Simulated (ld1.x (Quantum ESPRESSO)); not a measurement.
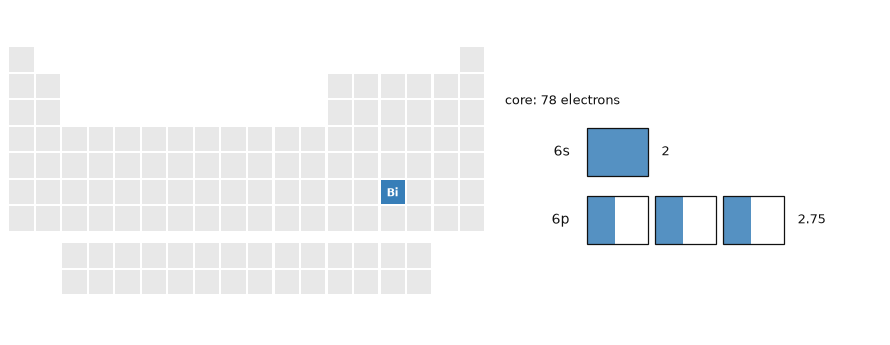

Left, the place of bismuth in the periodic table; right, the valence shells of the reference configuration: a box for each of the 2l + 1 orbitals, shaded by the share of the shell that is filled, with the electron count at the right.

Pseudopotential generation: Bi (part 1 of 2)

- system: bismuth (Bi, Z = 83), core [Xe] 4f14 5d10, reference valence 6s2 6p2.75 (an ion of charge +0.25), valence charge 5.
- method: TM potential, PBE, scalar-relativistic, made with ld1.x (Quantum ESPRESSO) 7.5

**Input file**
```
 &input
   title='Bi', zed=83., rel=1, dft='PBE', iswitch=3,
   config='[Xe] 4f14 5d10 6s2 6p2.75 6d-2',
   nld=3, rlderiv=2.20, eminld=-3.0, emaxld=5.0, deld=0.02
 /
 &inputp
   pseudotype=2, tm=.true., lloc=-2, rcloc=1.95,
   nlcc=.false.,
   file_pseudopw='Bi.UPF', file_wfcaegen='ae.wfc', file_wfcncgen='nc.wfc', file_beta='beta', file_chi='chi'
 /
3
6S  1  0   2.00   0.00  1.60  1.60  0.0
6P  2  1   2.75   0.00  2.00  2.00  0.0
6D  3  2  -2.00  -0.10  1.85  1.85  0.0
 &test
   configts(1)='6s2 6p2.75'
 /
```

**Input of the test run**
```
 &input
   title='Bi', zed=83., rel=1, dft='PBE', iswitch=2,
   config='[Xe] 4f14 5d10 6s2 6p2.75 6d-2'
 /
 &test
   file_pseudo='Bi.UPF', nconf=8,
   configts(1)='6s2 6p2.75',
   configts(2)='6s2 6p3',
   configts(3)='6s2 6p2',
   configts(4)='6s2 6p1',
   configts(5)='6s0 6p5',
   configts(6)='6s1 6p4',
   configts(7)='6s2 6p0',
   configts(8)='6s1 6p0'
 /
```

Hardware: 1 CPU thread, shared host.

Launched with:
```bash
ld1.x < Bi.in > Bi.out
```

**The program's output**
```
     Program LD1 v.7.5
     --------------------------- All-electron run ----------------------------

     Bi
     scalar relativistic calculation

     atomic number is 83.00
     dft =PBE   lsd =0 sic =0 latt =0  beta=0.20 tr2=1.0E-14
     Exchange-correlation= PBE
                           (   1   4   3   4   0   0   0)
     mesh =1283 r(mesh) = 100.09897 a.u. xmin = -7.00 dx = 0.01250
     1 Ry =  13.60569312 eV, c = 137.03599908

     n l     nl                  e(Ry)          e(Ha)          e(eV)
     1 0     1S 1( 2.00)     -6665.6469     -3332.8235    -90690.7462
     2 0     2S 1( 2.00)     -1197.7278      -598.8639    -16295.9166
     2 1     2P 1( 6.00)     -1024.3022      -512.1511    -13936.3417
     3 0     3S 1( 2.00)      -289.2235      -144.6117     -3935.0859
     3 1     3P 1( 6.00)      -239.6914      -119.8457     -3261.1678
     4 0     4S 1( 2.00)       -66.4941       -33.2470      -904.6978
     4 1     4P 1( 6.00)       -50.2698       -25.1349      -683.9554
     3 2     3D 1(10.00)      -190.0229       -95.0115     -2585.3935
     5 0     5S 1( 2.00)       -11.7363        -5.8681      -159.6804
     5 1     5P 1( 6.00)        -7.1844        -3.5922       -97.7489
     4 2     4D 1(10.00)       -31.7480       -15.8740      -431.9533
     4 3     4F 1(14.00)       -11.3545        -5.6773      -154.4859
     5 2     5D 1(10.00)        -2.1291        -1.0646       -28.9683
     6 0     6S 1( 2.00)        -1.1959        -0.5979       -16.2708
     6 1     6P 1( 2.75)        -0.4546        -0.2273        -6.1847

     final scf error:  4.3E-15 reached in  24 iterations

     Etot =  -43061.452844 Ry,  -21530.726422 Ha, -585880.912830 eV

     Ekin =   48864.537182 Ry,   24432.268591 Ha,  664835.897492 eV
     Encl = -107650.288793 Ry,  -53825.144397 Ha,-1464656.793921 eV
     Eh   =   16513.298794 Ry,    8256.649397 Ha,  224674.875833 eV
     Exc  =    -789.000026 Ry,    -394.500013 Ha,  -10734.892234 eV

     normalization and overlap integrals

     s(1S/1S) =  1.000000  <r> =   0.0158  <r2> =    0.0003  r(max) =   0.0096
     s(2S/2S) =  1.000000  <r> =   0.0665  <r2> =    0.0052  r(max) =   0.0561
     s(2P/2P) =  1.000000  <r> =   0.0605  <r2> =    0.0045  r(max) =   0.0471
     s(3S/3S) =  1.000000  <r> =   0.1716  <r2> =    0.0337  r(max) =   0.1582
     s(3P/3P) =  1.000000  <r> =   0.1737  <r2> =    0.0350  r(max) =   0.1582
     s(4S/4S) =  1.000000  <r> =   0.3770  <r2> =    0.1603  r(max) =   0.3565
     s(4P/4P) =  1.000000  <r> =   0.4026  <r2> =    0.1841  r(max) =   0.3748
     s(3D/3D) =  1.000000  <r> =   0.1575  <r2> =    0.0290  r(max) =   0.1295
     s(5S/5S) =  1.000000  <r> =   0.8309  <r2> =    0.7730  r(max) =   0.7739
     s(5P/5P) =  1.000000  <r> =   0.9481  <r2> =    1.0130  r(max) =   0.8553
     s(4D/4D) =  1.000000  <r> =   0.4225  <r2> =    0.2059  r(max) =   0.3795
     s(4F/4F) =  1.000000  <r> =   0.4410  <r2> =    0.2321  r(max) =   0.3434
     s(5D/5D) =  1.000000  <r> =   1.2340  <r2> =    1.7636  r(max) =   1.0316
     s(6S/6S) =  1.000000  <r> =   2.1609  <r2> =    5.2827  r(max) =   1.8564
     s(6P/6P) =  1.000000  <r> =   2.9838  <r2> =   10.2696  r(max) =   2.4441

     ------------------------ End of All-electron run ------------------------

     --------------------- Generating NC pseudopotential ---------------------

      Generating local potential from pseudized AE potential:
      Matching radius rcloc =   1.9500
      Enforcing V''(0)=0 (lloc=-2)

      Local pseudo, rcloc= 1.927 Estimated cut-off energy=     8.74 Ry

      Wfc   6S  rcut= 1.618  Using Troullier-Martins method

      Wfc   6P  rcut= 1.976  Using Troullier-Martins method

      Wfc   6D  rcut= 1.833  Using Troullier-Martins method

     ------------------- End of pseudopotential generation -------------------

     --------------------------- All-electron run ----------------------------

     Bi
     scalar relativistic calculation

     atomic number is 83.00
     dft =PBE   lsd =0 sic =0 latt =0  beta=0.20 tr2=1.0E-14
     Exchange-correlation= PBE
                           (   1   4   3   4   0   0   0)
     mesh =1283 r(mesh) = 100.09897 a.u. xmin = -7.00 dx = 0.01250
     1 Ry =  13.60569312 eV, c = 137.03599908

     n l     nl                  e(Ry)          e(Ha)          e(eV)
     1 0     1S 1( 2.00)     -6665.6469     -3332.8235    -90690.7462
     2 0     2S 1( 2.00)     -1197.7278      -598.8639    -16295.9166
     2 1     2P 1( 6.00)     -1024.3022      -512.1511    -13936.3417
     3 0     3S 1( 2.00)      -289.2235      -144.6117     -3935.0859
     3 1     3P 1( 6.00)      -239.6914      -119.8457     -3261.1678
     4 0     4S 1( 2.00)       -66.4941       -33.2470      -904.6978
     4 1     4P 1( 6.00)       -50.2698       -25.1349      -683.9554
     3 2     3D 1(10.00)      -190.0229       -95.0115     -2585.3935
     5 0     5S 1( 2.00)       -11.7363        -5.8681      -159.6804
     5 1     5P 1( 6.00)        -7.1844        -3.5922       -97.7489
     4 2     4D 1(10.00)       -31.7480       -15.8740      -431.9533
     4 3     4F 1(14.00)       -11.3545        -5.6773      -154.4859
     5 2     5D 1(10.00)        -2.1291        -1.0646       -28.9683
     6 0     6S 1( 2.00)        -1.1959        -0.5979       -16.2708
     6 1     6P 1( 2.75)        -0.4546        -0.2273        -6.1847

     final scf error:  4.3E-15 reached in  24 iterations

     Etot =  -43061.452844 Ry,  -21530.726422 Ha, -585880.912830 eV

     Ekin =   48864.537182 Ry,   24432.268591 Ha,  664835.897492 eV
     Encl = -107650.288793 Ry,  -53825.144397 Ha,-1464656.793921 eV
     Eh   =   16513.298794 Ry,    8256.649397 Ha,  224674.875833 eV
     Exc  =    -789.000026 Ry,    -394.500013 Ha,  -10734.892234 eV

     normalization and overlap integrals

     s(1S/1S) =  1.000000  <r> =   0.0158  <r2> =    0.0003  r(max) =   0.0096
     s(2S/2S) =  1.000000  <r> =   0.0665  <r2> =    0.0052  r(max) =   0.0561
     s(2P/2P) =  1.000000  <r> =   0.0605  <r2> =    0.0045  r(max) =   0.0471
     s(3S/3S) =  1.000000  <r> =   0.1716  <r2> =    0.0337  r(max) =   0.1582
     s(3P/3P) =  1.000000  <r> =   0.1737  <r2> =    0.0350  r(max) =   0.1582
     s(4S/4S) =  1.000000  <r> =   0.3770  <r2> =    0.1603  r(max) =   0.3565
     s(4P/4P) =  1.000000  <r> =   0.4026  <r2> =    0.1841  r(max) =   0.3748
     s(3D/3D) =  1.000000  <r> =   0.1575  <r2> =    0.0290  r(max) =   0.1295
     s(5S/5S) =  1.000000  <r> =   0.8309  <r2> =    0.7730  r(max) =   0.7739
     s(5P/5P) =  1.000000  <r> =   0.9481  <r2> =    1.0130  r(max) =   0.8553
     s(4D/4D) =  1.000000  <r> =   0.4225  <r2> =    0.2059  r(max) =   0.3795
     s(4F/4F) =  1.000000  <r> =   0.4410  <r2> =    0.2321  r(max) =   0.3434
     s(5D/5D) =  1.000000  <r> =   1.2340  <r2> =    1.7636  r(max) =   1.0316
     s(6S/6S) =  1.000000  <r> =   2.1609  <r2> =    5.2827  r(max) =   1.8564
     s(6P/6P) =  1.000000  <r> =   2.9838  <r2> =   10.2696  r(max) =   2.4441

     ------------------------ End of All-electron run ------------------------

     Computing logarithmic derivative in   2.19774
     Computing logarithmic derivative in   2.19774
     Computing the partial wave expansion
     R is outside the sphere for l=    0 j= 0.00
     R is outside the sphere for l=    1 j= 0.00
     R is outside the sphere for l=    2 j= 0.00

     ---------------------- Testing the pseudopotential ----------------------

     Bi
     scalar relativistic calculation

     atomic number is 83.00   valence charge is  5.00
     dft =PBE   lsd =0 sic =0 latt =0  beta=0.20 tr2=1.0E-14
     mesh =1283 r(mesh) = 100.09897 xmin = -7.00 dx = 0.01250

     n l     nl             e AE (Ry)        e PS (Ry)    De AE-PS (Ry)
     1 0     6S   1( 2.00)       -1.19588       -1.19588        0.00000
     2 1     6P   1( 2.75)       -0.45457       -0.45456       -0.00000

     eps = 6.7E-15  iter =  4

     Etot =  -43061.452844 Ry,  -21530.726422 Ha, -585880.912830 eV
     Etotps =   -10.697402 Ry,      -5.348701 Ha,    -145.545566 eV

     Ekin =       3.049802 Ry,       1.524901 Ha,      41.494668 eV
     Encl =     -21.509074 Ry,     -10.754537 Ha,    -292.645862 eV
     Ehrt =       7.736629 Ry,       3.868315 Ha,     105.262202 eV
     Ecxc =      -2.337684 Ry,      -1.168842 Ha,     -31.805813 eV
     Epseu=       2.362926 Ry,       1.181463 Ha,      32.149240 eV

     ---------------------- End of pseudopotential test ----------------------
```

**Output of the test run (extracts)**
```
     ---------------------- Testing the pseudopotential ----------------------

     Bi
     scalar relativistic calculation

     atomic number is 83.00   valence charge is  5.00
     dft =PBE   lsd =0 sic =0 latt =0  beta=0.20 tr2=1.0E-14
     mesh =1283 r(mesh) = 100.09897 xmin = -7.00 dx = 0.01250

     n l     nl             e AE (Ry)        e PS (Ry)    De AE-PS (Ry)
     1 0     6S   1( 2.00)       -1.19588       -1.19588        0.00000
     2 1     6P   1( 2.75)       -0.45457       -0.45456       -0.00000

     eps = 2.0E-16  iter =  4

     Etot =  -43061.452844 Ry,  -21530.726422 Ha, -585880.912829 eV
     Etotps =   -10.697401 Ry,      -5.348701 Ha,    -145.545560 eV

     Ekin =       3.049802 Ry,       1.524901 Ha,      41.494671 eV
     Encl =     -21.509074 Ry,     -10.754537 Ha,    -292.645855 eV
     Ehrt =       7.736629 Ry,       3.868314 Ha,     105.262199 eV
     Ecxc =      -2.337684 Ry,      -1.168842 Ha,     -31.805812 eV
     Epseu=       2.362925 Ry,       1.181463 Ha,      32.149237 eV

     ---------------------- End of pseudopotential test ----------------------

     ---------------------- Testing the pseudopotential ----------------------

     Bi
     scalar relativistic calculation

     atomic number is 83.00   valence charge is  5.00
     dft =PBE   lsd =0 sic =0 latt =0  beta=0.20 tr2=1.0E-14
     mesh =1283 r(mesh) = 100.09897 xmin = -7.00 dx = 0.01250

     n l     nl             e AE (Ry)        e PS (Ry)    De AE-PS (Ry)
     1 0     6S   1( 2.00)       -1.06401       -1.06396       -0.00006
     2 1     6P   1( 3.00)       -0.33594       -0.33609        0.00015

     eps = 2.5E-15  iter = 11

     Etot =  -43061.551493 Ry,  -21530.775746 Ha, -585882.255013 eV
     Etotps =   -10.796114 Ry,      -5.398057 Ha,    -146.888608 eV
     dEtot_ae =      -0.098649 Ry
     dEtot_ps =      -0.098712 Ry,   Delta E=       0.000064 Ry

     Ekin =       3.112697 Ry,       1.556349 Ha,      42.350403 eV
     Encl =     -22.210025 Ry,     -11.105013 Ha,    -302.182786 eV
     Ehrt =       8.371636 Ry,       4.185818 Ha,     113.901907 eV
     Ecxc =      -2.439575 Ry,      -1.219788 Ha,     -33.192115 eV
     Epseu=       2.369154 Ry,       1.184577 Ha,      32.233983 eV

     ---------------------- End of pseudopotential test ----------------------

     ---------------------- Testing the pseudopotential ----------------------

     Bi
     scalar relativistic calculation

     atomic number is 83.00   valence charge is  5.00
     dft =PBE   lsd =0 sic =0 latt =0  beta=0.20 tr2=1.0E-14
     mesh =1283 r(mesh) = 100.09897 xmin = -7.00 dx = 0.01250

     n l     nl             e AE (Ry)        e PS (Ry)    De AE-PS (Ry)
     1 0     6S   1( 2.00)       -1.62502       -1.62550        0.00047
     2 1     6P   1( 2.00)       -0.84073       -0.84014       -0.00060

     eps = 2.9E-15  iter = 11

     Etot =  -43060.969920 Ry,  -21530.484960 Ha, -585874.342311 eV
     Etotps =   -10.214459 Ry,      -5.107229 Ha,    -138.974790 eV
     dEtot_ae =       0.482924 Ry
     dEtot_ps =       0.482943 Ry,   Delta E=      -0.000018 Ry

     Ekin =       2.778205 Ry,       1.389102 Ha,      37.799398 eV
     Encl =     -19.166698 Ry,      -9.583349 Ha,    -260.776206 eV
     Ehrt =       5.863428 Ry,       2.931714 Ha,      79.776003 eV
     Ecxc =      -2.001075 Ry,      -1.000537 Ha,     -27.226011 eV
     Epseu=       2.311681 Ry,       1.155841 Ha,      31.452025 eV

     ---------------------- End of pseudopotential test ----------------------

     ---------------------- Testing the pseudopotential ----------------------

     Bi
     scalar relativistic calculation

     atomic number is 83.00   valence charge is  5.00
     dft =PBE   lsd =0 sic =0 latt =0  beta=0.20 tr2=1.0E-14
     mesh =1283 r(mesh) = 100.09897 xmin = -7.00 dx = 0.01250

     n l     nl             e AE (Ry)        e PS (Ry)    De AE-PS (Ry)
     1 0     6S   1( 2.00)       -2.25679       -2.25814        0.00135
     2 1     6P   1( 1.00)       -1.41074       -1.40794       -0.00280

     eps = 3.8E-15  iter = 16

     Etot =  -43059.849300 Ry,  -21529.924650 Ha, -585859.095501 eV
     Etotps =    -9.094730 Ry,      -4.547365 Ha,    -123.740110 eV
     dEtot_ae =       1.603544 Ry
     dEtot_ps =       1.602671 Ry,   Delta E=       0.000873 Ry

     Ekin =       2.229745 Ry,       1.114873 Ha,      30.337227 eV
     Encl =     -15.565381 Ry,      -7.782691 Ha,    -211.777803 eV
     Ehrt =       3.604757 Ry,       1.802378 Ha,      49.045212 eV
     Ecxc =      -1.509411 Ry,      -0.754706 Ha,     -20.536584 eV
     Epseu=       2.145561 Ry,       1.072780 Ha,      29.191839 eV

     ---------------------- End of pseudopotential test ----------------------

     ---------------------- Testing the pseudopotential ----------------------

     Bi
     scalar relativistic calculation

     atomic number is 83.00   valence charge is  5.00
     dft =PBE   lsd =0 sic =0 latt =0  beta=0.20 tr2=1.0E-14
     mesh =1283 r(mesh) = 100.09897 xmin = -7.00 dx = 0.01250

     n l     nl             e AE (Ry)        e PS (Ry)    De AE-PS (Ry)
     1 0     6S   1( 0.00)       -1.20873       -1.19915       -0.00957  !
     2 1     6P   1( 5.00)       -0.43113       -0.43098       -0.00015

     eps = 2.8E-15  iter = 19

     Etot =  -43060.044661 Ry,  -21530.022330 Ha, -585861.753514 eV
     Etotps =    -9.296765 Ry,      -4.648382 Ha,    -126.488927 eV
     dEtot_ae =       1.408184 Ry
     dEtot_ps =       1.400637 Ry,   Delta E=       0.007547 Ry

     Ekin =       3.498526 Ry,       1.749263 Ha,      47.599876 eV
     Encl =     -20.256381 Ry,     -10.128190 Ha,    -275.602099 eV
     Ehrt =       7.815282 Ry,       3.907641 Ha,     106.332323 eV
     Ecxc =      -2.305739 Ry,      -1.152870 Ha,     -31.371183 eV
     Epseu=       1.951547 Ry,       0.975774 Ha,      26.552156 eV

     ---------------------- End of pseudopotential test ----------------------
```

(Continued in part 2.) Outcome of the run: generated, with a ghost state.

Cost: the calculation behind this took 1.6 s of wall time on one thread (processor not recorded).
